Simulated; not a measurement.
**Single-point calculation, with input and output: C62O (charge −1) (part 1 of 2)**

System: C62O (defect cell, 63 atoms in the cell, total charge −1).
Method: DFT, HSE06, PAW, plane waves (unnamed code).

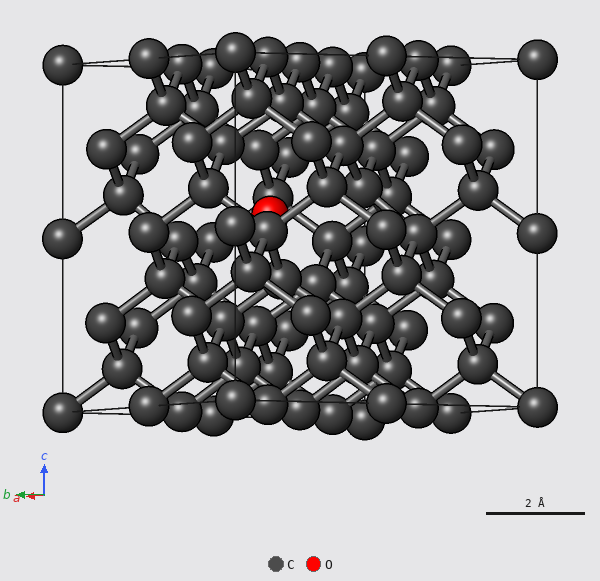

Figure 1. The structure (ball-and-stick view of the cell of the calculation, seen at an oblique angle). An atom can appear more than once, as a periodic image.

### Results in brief

| quantity | value |
| --- | --- |
| outcome | converged |
| electrons treated | 255 |
| free energy | −16094.3828 eV |
| Fermi energy | 14.991 eV |
| net moment of the cell | 1.00 μB |
| largest force (length of the vector) | 0.525 eV/Å |
| hardware | 1 × NVIDIA H100 80GB HBM3, 4 threads of AMD EPYC, 65 GiB of memory available, shared host |
| wall time | 1.9 min (CPU time 2.3 min) |
| peak memory | 1.7 GiB |

### Notes

Warnings of the run: the gap may close elsewhere in the zone; the state was not tested for a lower one. The cell is charged and computed with a neutralising background, so its energy and pressure depend on the cell and aren't those of a real crystal. The k-point mesh is coarse for a cell of this size, so the results may not be converged.

### Input
```yaml
crystal:
  lattice:
    - [7.107606, 0.000000, 0.000000]
    - [0.000000, 7.107606, 0.000000]
    - [0.000000, 0.000000, 7.107606]
  atoms:
    - { symbol: C, position: [0.999735, 0.999713, 0.999518] }
    - { symbol: C, position: [0.000548, 0.000526, 0.499677] }
    - { symbol: C, position: [0.000360, 0.499674, 0.000295] }
    - { symbol: C, position: [0.000079, 0.500523, 0.500173] }
    - { symbol: C, position: [0.499696, 0.000337, 0.000295] }
    - { symbol: C, position: [0.500545, 0.000057, 0.500173] }
    - { symbol: C, position: [0.500424, 0.500401, 0.999909] }
    - { symbol: C, position: [0.125686, 0.125664, 0.125543] }
    - { symbol: C, position: [0.124871, 0.124849, 0.625384] }
    - { symbol: C, position: [0.125062, 0.625703, 0.124766] }
    - { symbol: C, position: [0.125342, 0.624853, 0.624887] }
    - { symbol: C, position: [0.625725, 0.125039, 0.124765] }
    - { symbol: C, position: [0.624875, 0.125319, 0.624887] }
    - { symbol: C, position: [0.624998, 0.624976, 0.125151] }
    - { symbol: C, position: [0.250670, 0.250648, 0.001241] }
    - { symbol: C, position: [0.253268, 0.253245, 0.501665] }
    - { symbol: C, position: [0.248717, 0.750027, 0.000695] }
    - { symbol: C, position: [0.250373, 0.750518, 0.499665] }
    - { symbol: C, position: [0.750050, 0.248694, 0.000694] }
    - { symbol: C, position: [0.750540, 0.250351, 0.499665] }
    - { symbol: C, position: [0.748744, 0.748722, 0.998360] }
    - { symbol: C, position: [0.756953, 0.756931, 0.488923], spin: 0.143 }
    - { symbol: C, position: [0.376677, 0.376655, 0.126700] }
    - { symbol: C, position: [0.368465, 0.368443, 0.636137], spin: 0.143 }
    - { symbol: C, position: [0.375371, 0.876682, 0.124365] }
    - { symbol: C, position: [0.374881, 0.875026, 0.625396] }
    - { symbol: C, position: [0.876705, 0.375349, 0.124365] }
    - { symbol: C, position: [0.875047, 0.374859, 0.625396] }
    - { symbol: C, position: [0.874751, 0.874729, 0.123819] }
    - { symbol: C, position: [0.872151, 0.872129, 0.623397] }
    - { symbol: C, position: [0.250801, 0.001362, 0.250623] }
    - { symbol: C, position: [0.248744, 0.000786, 0.749926] }
    - { symbol: C, position: [0.253153, 0.501665, 0.252896] }
    - { symbol: C, position: [0.250058, 0.499453, 0.750624] }
    - { symbol: C, position: [0.750051, 0.000905, 0.248511] }
    - { symbol: C, position: [0.748680, 0.998435, 0.748494] }
    - { symbol: C, position: [0.750669, 0.499761, 0.250019] }
    - { symbol: C, position: [0.756758, 0.489096, 0.756900], spin: 0.143 }
    - { symbol: C, position: [0.376741, 0.126942, 0.376567] }
    - { symbol: C, position: [0.375371, 0.124472, 0.876550] }
    - { symbol: C, position: [0.368666, 0.636281, 0.368162], spin: 0.143 }
    - { symbol: C, position: [0.374752, 0.625614, 0.875041] }
    - { symbol: C, position: [0.876677, 0.124590, 0.375135] }
    - { symbol: C, position: [0.874620, 0.124014, 0.874437] }
    - { symbol: C, position: [0.875363, 0.625922, 0.374436] }
    - { symbol: C, position: [0.872269, 0.623711, 0.872165] }
    - { symbol: C, position: [0.001384, 0.250778, 0.250623] }
    - { symbol: C, position: [0.000808, 0.248722, 0.749926] }
    - { symbol: C, position: [0.000927, 0.750028, 0.248511] }
    - { symbol: C, position: [0.998457, 0.748657, 0.748494] }
    - { symbol: C, position: [0.501688, 0.253130, 0.252896] }
    - { symbol: C, position: [0.499476, 0.250036, 0.750624] }
    - { symbol: C, position: [0.499784, 0.750647, 0.250019] }
    - { symbol: C, position: [0.489118, 0.756734, 0.756899], spin: 0.143 }
    - { symbol: C, position: [0.126964, 0.376718, 0.376567] }
    - { symbol: C, position: [0.124494, 0.375348, 0.876550] }
    - { symbol: C, position: [0.124612, 0.876654, 0.375135] }
    - { symbol: C, position: [0.124037, 0.874598, 0.874437] }
    - { symbol: C, position: [0.636303, 0.368642, 0.368161], spin: 0.143 }
    - { symbol: C, position: [0.625637, 0.374730, 0.875041] }
    - { symbol: C, position: [0.625945, 0.875341, 0.374436] }
    - { symbol: C, position: [0.623734, 0.872246, 0.872165] }
    - { symbol: O, position: [0.562716, 0.562699, 0.562528], spin: 0.143 }
  symmetry: { detect: false }
kpoints:
  mp_grid: { grid: [1, 1, 1], shift: [0.25, 0.25, 0.25] }
hamiltonian:
  xc: hse06
total_charge: -1
magnetization:
  spin_polarized: true
scf:
  occupations: { method: fermi_dirac, width: 0.01 }
output:
  forces: true
  eigenvalues: true
  populations: true
  charged_corrections: { epsilon: 5.7 }
  eigenstates: { kpoints: [[0.25, 0.25, 0.25]], e_range: [-6.0, 6.0], localisation: true }
  write_density: true
  write_potential: true
  elf: true
  volumetric_format: npy
```

Launched with:
```bash
dft run in.yaml --threads 4 --pin off --max-ram 61750MiB --runs-dir r --events-out ev --progress --plain --backend cuda --devices 0, --max-vram 37GiB
```

### Log
```
Pseudopotentials: kind: paw
Functional definition: HSE06
  parameter a = 0.25
  parameter omega = 0.11/bohr
  exchange = pbe_x - a*pbe_x_sr(omega) + a*exact_x_sr(omega)
  correlation = pbe_c
Crystal: 63 atoms, lattice volume = 359.062 Å³
Basis set: ecut = 420 eV, 7075 PW (Γ), exchange–correlation on 96×96×96 points (8 copies of the dense FFT grid, shifted against one another)
Bands: 192, of which v1, the nominal top of the filled ones, is band 128 counted from 1 (127 counted from 0)
Symmetry: 1 space group operations
k-points: 1
Non-local potential: C, projectors of the file, l = 0: 2, l = 1: 2, l = 2: 1
Non-local potential: O, projectors of the file, l = 0: 2, l = 1: 2, l = 2: 1
PAW form: soft (Blöchl's): semilocal exchange-correlation on the pseudo side does not see the compensation charge
PAW frozen core: C, regenerated for the run's functional, and the local potential with it (the file was generated under x = pbe(κ = 0.804, μ = 0.2195149727645171), c = pbe(β = 0.06672455060314922))
PAW frozen core: O, regenerated for the run's functional, and the local potential with it (the file was generated under x = pbe(κ = 0.804, μ = 0.2195149727645171), c = pbe(β = 0.06672455060314922))
PAW one-centre angular grid: C, 110 points (default); XC on 64 Gauss nodes
PAW one-centre angular grid: O, 110 points (default); XC on 96 Gauss nodes
Initial density: superposition of atomic densities (chi_scale 0.1, normalization cell, long waves kept (reshape's long-wave potential 0.46 eV rms))
Starting moments: Σ|m| = 1.001 μB on 7 of 63 sites
Initial wavefunctions: pseudopotential atomic-orbital guess
Functional: x = pbe(κ = 0.804, μ = 0.2195149727645171), c = pbe(β = 0.06672455060314922), warm-up for x = pbe(κ = 0.804, μ = 0.2195149727645171) + 0.25 (exact − pbe) at short range (hse, ω = 0.20786987370883472 Å⁻¹), c = pbe(β = 0.06672455060314922); HSE06 as pw.x's `hse` composes it (authors' and Libxc's form: `xc: wpbeh`)
iter 1 solved again at ethr=3.79e-2 eV; its pass at ethr=1.00e-1 eV (dr2=9.66e1 eV) is discarded
SCF iter   1: F=—  HF=-16114.044983 eV  |F-HF|=—  |Δ(HF+E_count)|=         —  Δρ=8.40e-2 (↑8.40e-2 ↓8.14e-2)  dr2=9.66e1  dr2_m=6.01e-2  M=1.000 μB ∫|m|=1.040 μB  β_m=0.30  ethr=3.79e-2  ⟨swp⟩=2.0  Hψ=2144  notcnv=0
preconditioner: auto → Kerker (q_TF=auto, 2.577 Å⁻¹)  [metal: Δε(μ)=0.015 eV  Ē_g=16.988 eV  σ=0.010 eV  W_gap=0.36  n_scr=92 (ndim 8)  ℏωp=31.3 eV  f_vac=0.000  D(μ)=43.35/eV (n_scr^D=618)]
spin=Collinear: Kerker preconditioning applied to the charge; magnetization (m = ρ↑ − ρ↓) channel mixes plain (no charge-response kernel on spin).
SCF iter   2: F=—  HF=-16102.175483 eV  |F-HF|=—  |Δ(HF+E_count)|=    1.19e1  Δρ=5.37e-2 (↑5.37e-2 ↓5.37e-2)  dr2=3.38e1  dr2_m=3.26e-2  M=1.000 μB ∫|m|=1.044 μB  β_m=0.30  ethr=3.79e-2  ⟨swp⟩=3.0  Hψ=776  notcnv=0
SCF iter   3: F=—  HF=-16095.041425 eV  |F-HF|=—  |Δ(HF+E_count)|=    7.13e0  Δρ=3.05e-2 (↑2.98e-2 ↓3.05e-2)  dr2=1.10e1  dr2_m=2.13e-2  M=1.000 μB ∫|m|=1.064 μB  β_m=0.30  ethr=1.32e-2  ⟨swp⟩=2.0  Hψ=768  notcnv=0
iter 4 solved again at ethr=2.02e-4 eV; its pass at ethr=4.32e-3 eV (dr2=5.16e-1 eV) is discarded
SCF iter   4: F=—  HF=-16091.123308 eV  |F-HF|=—  |Δ(HF+E_count)|=    3.92e0  Δρ=8.58e-3 (↑7.34e-3 ↓8.58e-3)  dr2=5.26e-1  dr2_m=2.60e-2  M=1.000 μB ∫|m|=1.087 μB  β_m=0.30  ethr=2.02e-4  ⟨swp⟩=7.0  Hψ=1844  notcnv=0
SCF iter   5: F=—  HF=-16091.314152 eV  |F-HF|=—  |Δ(HF+E_count)|=   1.91e-1  Δρ=6.00e-3 (↑6.00e-3 ↓5.97e-3)  dr2=2.83e-1  dr2_m=7.65e-3  M=1.000 μB ∫|m|=1.103 μB  β_m=0.30  ethr=2.02e-4  ⟨swp⟩=2.0  Hψ=768  notcnv=0
SCF iter   6: F=—  HF=-16091.614143 eV  |F-HF|=—  |Δ(HF+E_count)|=   3.00e-1  Δρ=5.48e-3 (↑1.70e-3 ↓5.48e-3)  dr2=2.02e-1  dr2_m=2.43e-2  M=1.000 μB ∫|m|=1.126 μB  β_m=0.30  ethr=1.11e-4  ⟨swp⟩=6.0  Hψ=928  notcnv=0
SCF iter   7: F=—  HF=-16091.605720 eV  |F-HF|=—  |Δ(HF+E_count)|=   8.42e-3  Δρ=2.76e-3 (↑1.27e-3 ↓2.76e-3)  dr2=5.43e-2  dr2_m=7.48e-3  M=1.000 μB ∫|m|=1.131 μB  β_m=0.30  ethr=7.92e-5  ⟨swp⟩=3.5  Hψ=785  notcnv=0
SCF iter   8: F=—  HF=-16091.605299 eV  |F-HF|=—  |Δ(HF+E_count)|=   4.22e-4  Δρ=1.33e-3 (↑1.02e-3 ↓1.33e-3)  dr2=1.97e-2  dr2_m=2.60e-3  M=1.000 μB ∫|m|=1.142 μB  β_m=0.30  ethr=2.13e-5  ⟨swp⟩=6.5  Hψ=813  notcnv=0
SCF iter   9: F=—  HF=-16091.611276 eV  |F-HF|=—  |Δ(HF+E_count)|=   5.98e-3  Δρ=1.10e-3 (↑7.72e-4 ↓1.10e-3)  dr2=6.20e-3  dr2_m=1.84e-3  M=1.000 μB ∫|m|=1.152 μB  β_m=0.30  ethr=7.73e-6  ⟨swp⟩=7.0  Hψ=1051  notcnv=0  defer=6
SCF iter  10: F=—  HF=-16091.612264 eV  |F-HF|=—  |Δ(HF+E_count)|=   9.88e-4  Δρ=7.28e-4 (↑5.74e-4 ↓7.28e-4)  dr2=1.98e-3  dr2_m=1.04e-3  M=1.000 μB ∫|m|=1.159 μB  β_m=0.30  ethr=2.43e-6  ⟨swp⟩=5.0  Hψ=658  notcnv=0  defer=2
Mixer restart at iter 10: flushing history
spin-set hold released at iteration 10 (site moments contracting): the magnetisation degrees of freedom join the quasi-Newton model from the next iteration; the mixer history was flushed
SCF iter  11: F=—  HF=-16091.612677 eV  |F-HF|=—  |Δ(HF+E_count)|=   4.13e-4  Δρ=4.78e-4 (↑4.64e-4 ↓4.78e-4)  dr2=8.05e-4  dr2_m=6.11e-4  M=1.000 μB ∫|m|=1.166 μB  β_m=0.50  ethr=7.76e-7  ⟨swp⟩=5.0  Hψ=665  notcnv=0  defer=2
SCF iter  12: F=—  HF=-16091.613157 eV  |F-HF|=—  |Δ(HF+E_count)|=   4.80e-4  Δρ=3.44e-4 (↑2.97e-4 ↓3.44e-4)  dr2=5.43e-4  dr2_m=2.81e-4  M=1.000 μB ∫|m|=1.176 μB  β_m=0.73  ethr=3.16e-7  ⟨swp⟩=4.0  Hψ=681  notcnv=0  defer=1
SCF iter  13: F=—  HF=-16091.613421 eV  |F-HF|=—  |Δ(HF+E_count)|=   2.64e-4  Δρ=7.33e-5 (↑3.93e-5 ↓7.33e-5)  dr2=8.39e-5  dr2_m=6.38e-6  M=1.000 μB ∫|m|=1.193 μB  β_m=0.84  ethr=2.13e-7  ⟨swp⟩=4.5  Hψ=924  notcnv=0  defer=1
SCF iter  14: F=—  HF=-16091.613412 eV  |F-HF|=—  |Δ(HF+E_count)|=   9.06e-6  Δρ=5.13e-5 (↑1.87e-5 ↓5.13e-5)  dr2=3.03e-5  dr2_m=1.70e-6  M=1.000 μB ∫|m|=1.195 μB  β_m=0.84  ethr=3.29e-8  ⟨swp⟩=3.5  Hψ=668  notcnv=0  defer=1
SCF iter  15: F=—  HF=-16091.613411 eV  |F-HF|=—  |Δ(HF+E_count)|=   1.07e-6  Δρ=4.65e-5 (↑2.78e-5 ↓4.65e-5)  dr2=1.76e-5  dr2_m=1.92e-6  M=1.000 μB ∫|m|=1.195 μB  β_m=0.74  ethr=1.19e-8  ⟨swp⟩=3.0  Hψ=663  notcnv=0
SCF iter  16: F=—  HF=-16091.613410 eV  |F-HF|=—  |Δ(HF+E_count)|=   1.06e-6  Δρ=1.70e-5 (↑1.44e-5 ↓1.70e-5)  dr2=2.88e-6  dr2_m=3.06e-7  M=1.000 μB ∫|m|=1.195 μB  β_m=0.68  ethr=6.91e-9  ⟨swp⟩=3.0  Hψ=646  notcnv=0
SCF iter  17: F=—  HF=-16091.613410 eV  |F-HF|=—  |Δ(HF+E_count)|=   2.26e-7  Δρ=7.96e-6 (↑3.24e-6 ↓7.96e-6)  dr2=5.69e-7  dr2_m=4.88e-8  M=1.000 μB ∫|m|=1.195 μB  β_m=0.69  ethr=1.13e-9  ⟨swp⟩=3.0  Hψ=674  notcnv=0
SCF iter  18: F=—  HF=-16091.613410 eV  |F-HF|=—  |Δ(HF+E_count)|=   3.28e-8  Δρ=2.42e-6 (↑9.63e-7 ↓2.42e-6)  dr2=3.89e-8  dr2_m=5.66e-9  M=1.000 μB ∫|m|=1.195 μB  β_m=0.84  ethr=2.23e-10  ⟨swp⟩=3.0  Hψ=648  notcnv=0
Initial density: handed on by an earlier stage of this run
Starting moments: Σ|m| = 1.001 μB on 7 of 63 sites; this step starts from the density that it was given
Initial wavefunctions: those handed on with the density
Functional: x = pbe(κ = 0.804, μ = 0.2195149727645171) + 0.25 (exact − pbe) at short range (hse, ω = 0.20786987370883472 Å⁻¹), c = pbe(β = 0.06672455060314922); HSE06 as pw.x's `hse` composes it (authors' and Libxc's form: `xc: wpbeh`)
Exchange kernel: α = 0.2500, screened, ω = 0.2079 Å⁻¹, Wigner–Seitz truncation, v(0) = 700.8819 eV·Å³, q-mesh 1×1×1, nearest image of the exchange supercell L = 7.11 Å, pair-density grid 36×36×36, without the augmentation charges, whose exchange is taken in its separable form (sized by the pseudopotential files, 48×48×48 at the most)
Frozen-core exchange: fock
preconditioner: auto → none  [insulator: Δε(μ)=0.088 eV  Ē_g=19.180 eV  σ=0.010 eV  W_gap=0.98  n_scr=92 (ndim 8)  ℏωp=31.3 eV  f_vac=0.000  D(μ)=2.37/eV (n_scr^D=6)]
hybrid outer 1: dexx = +8.112e-2 eV, tail = 6.11e-1 eV
preconditioner: auto → none  [insulator: Δε(μ)=0.262 eV  Ē_g=19.193 eV  σ=0.010 eV  W_gap=1.00  n_scr=92 (ndim 8)  ℏωp=31.3 eV  f_vac=0.000  D(μ)=0.00/eV (n_scr^D=0)]
hybrid outer 2: dexx = +7.673e-2 eV, tail = 4.27e0 eV, Δε = 3.19e-1 eV (about 5.05e-2 eV left of the loop's levels), ΔF = 1.64e-1 eV/Å (tail 5.81e0)
preconditioner: auto → none  [insulator: Δε(μ)=0.610 eV  Ē_g=19.197 eV  σ=0.010 eV  W_gap=1.00  n_scr=92 (ndim 8)  ℏωp=31.3 eV  f_vac=0.000  D(μ)=0.00/eV (n_scr^D=0)]
Mixer restart at iter 9: flushing history
Mixer restart at iter 30: flushing history
Mixer restart at iter 32: flushing history
hybrid outer 3: dexx = +3.311e-1 eV, tail = inf eV, Δε = 1.58e-1 eV (about 4.41e-1 eV left of the loop's levels), ΔF = 3.31e-1 eV/Å (tail inf)
preconditioner: auto → none  [insulator: Δε(μ)=0.757 eV  Ē_g=19.198 eV  σ=0.010 eV  W_gap=1.00  n_scr=92 (ndim 8)  ℏωp=31.3 eV  f_vac=0.000  D(μ)=0.00/eV (n_scr^D=0)]
Mixer restart at iter 10: flushing history
hybrid outer 4: dexx = +8.773e-3 eV, tail = inf eV, Δε = 4.22e-2 eV (about 3.89e-2 eV left of the loop's levels), ΔF = 1.22e-1 eV/Å (tail inf)
preconditioner: auto → none  [insulator: Δε(μ)=0.791 eV  Ē_g=19.201 eV  σ=0.010 eV  W_gap=1.00  n_scr=92 (ndim 8)  ℏωp=31.3 eV  f_vac=0.000  D(μ)=0.00/eV (n_scr^D=0)]
SCF iter  24: F=—  HF=-16094.382845 eV  |F-HF|=—  |Δ(HF+E_count)|=  7.28e-12  Δρ=2.87e-8 (↑1.49e-8 ↓2.87e-8)  dr2=5.98e-12  dr2_m=1.22e-12  M=1.000 μB ∫|m|=2.450 μB  β_m=0.43  ethr=1.76e-12 (applied; sched 1.00e-12)  ⟨swp⟩=2.0  Hψ=639  notcnv=0
SCF iter  25: F=—  HF=-16094.382845 eV  |F-HF|=—  |Δ(HF+E_count)|=    0.00e0  Δρ=2.06e-8 (↑2.06e-8 ↓1.44e-8)  dr2=1.21e-12  dr2_m=9.60e-13  M=1.000 μB ∫|m|=2.450 μB  β_m=0.59  ethr=1.77e-12 (applied; sched 1.00e-12)  ⟨swp⟩=2.5  Hψ=641  notcnv=0
SCF iter  26: F=-16094.382845 eV  HF=-16094.382845 eV  |F-HF|=3.64e-12  |Δ(HF+E_count)|=  1.82e-12  Δρ=1.55e-8 (↑1.33e-8 ↓1.55e-8)  dr2=1.71e-12  dr2_m=5.33e-13  M=1.000 μB ∫|m|=2.450 μB  ethr=1.76e-12 (applied; sched 1.00e-12)  ⟨swp⟩=2.0  Hψ=639  notcnv=0
SCF 6 converged in 26 iterations: F = -16094.382845 eV  dr2 = 1.71e-12
  Residual-converged pass: ⟨swp⟩=3.5  Hψ=697  notcnv=0  max |occ|·‖R‖ = 9.0e-9 eV (tolerance 1.0e-8 eV)  dr2=1.74e-12  dr2_m=5.44e-13  dr2_onsite=7.78e-14  max |Δocc| = 3.1e-27
  greatest PAW one-centre occupation: 0.913 electrons in one spin orbital (limit 2), on the O atom at site 62 (counted from 0), in its partial waves of l = 0
hybrid outer 5: dexx = +2.392e-6 eV, tail = 4.07e-8 eV, magnetization grown 1.8785 times (not accepted), Δε = 2.13e-4 eV (about 2.83e-5 eV left of the loop's levels), ΔF = 1.61e-3 eV/Å (tail 7.75e-3)
```
